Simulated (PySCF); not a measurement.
# Atomic calculation for S⁺

S⁺, configuration 1s2 2s2 2p6 3s1 3p3 3d1, multiplicity 6. Computed at this level: unrestricted PBE0, ANO-RCC-VTZP, spin-free X2C-1e, Gaussian nucleus (PySCF).

## Input file
```python
from pyscf import gto, scf, dft, mp, cc
import basis_set_exchange as bse
mol = gto.M(atom="S 0 0 0", charge=1, spin=5, symmetry="D2h",
            basis=gto.basis.parse(bse.get_basis("ANO-RCC-VTZP", elements=["S"], fmt="nwchem")),
            nucmod="G")
mf = dft.UKS(mol, xc="PBE0").sfx2c1e()
mf.irrep_nelec = {'Ag': (3, 2), 'B1g': (1, 0), 'B1u': (2, 1), 'B2u': (2, 1), 'B3u': (2, 1)}
mf.kernel()
```

The script is an equivalent of what the driver set up; the driver started from orbitals of its own, so the log can be shorter than this script's would be, and it computed the properties (radii, ⟨L²⟩, response) afterwards. It held the occupations shell by shell, which the script's counts by irreducible representation don't always enforce.

## Output (extracts)
```
damping factor = 0
level_shift factor = 0
DIIS = <class 'pyscf.scf.diis.CDIIS'>
diis_start_cycle = 1
diis_space = 10
diis_damp = 0
SCF conv_tol = 1e-09
SCF conv_tol_grad = None
number electrons alpha = 10  beta = 5
XC functionals = PBE0
    C. Adamo and V. Barone.,  J. Chem. Phys. 110, 6158 (1999)
    M. Ernzerhof and G. E. Scuseria.,  J. Chem. Phys. 110, 5029 (1999)
cycle= 1 E= -397.926882253293  delta_E= -0.00292  |g|= 0.00969  |ddm|= 0.0424
cycle= 2 E= -397.926903805516  delta_E= -2.16e-05  |g|= 0.0015  |ddm|= 0.0046
cycle= 3 E= -397.926904201438  delta_E= -3.96e-07  |g|= 0.000124  |ddm|= 0.000611
cycle= 4 E= -397.926904209304  delta_E= -7.87e-09  |g|= 2.14e-05  |ddm|= 0.000112
cycle= 5 E= -397.926904209505  delta_E= -2e-10  |g|= 5.1e-07  |ddm|= 1.78e-05
converged SCF energy = -397.926904209505  <S^2> = 8.7500021  2S+1 = 6.0000007
```

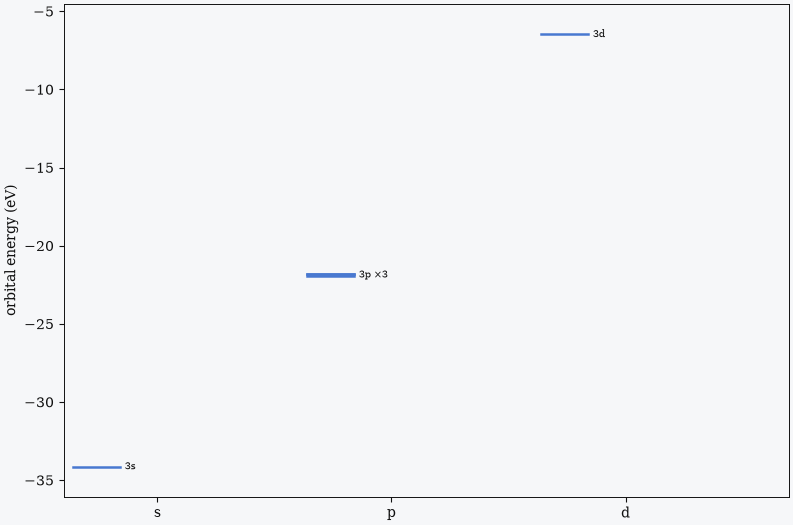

Orbital energies of the mean field, from the top down to −34.1 eV, by angular momentum, α spin at the left of each column and β at the right; ×n counts the orbitals under one label. Empty levels that the record names by l alone aren't drawn. The highest filled orbital is 3d α at −6.48 eV, the lowest empty one s β at −21.5 eV.

## Summary

| quantity | value |
| --- | --- |
| outcome | converged |
| total energy | −397.926904 hartree |
| ⟨S²⟩ | 8.750 |
| ⟨L²⟩ | 6.01 |
| SCF iterations | 5 |
| hardware | 1 CPU thread, shared host |

## Remarks

This is not the ground configuration of the species.
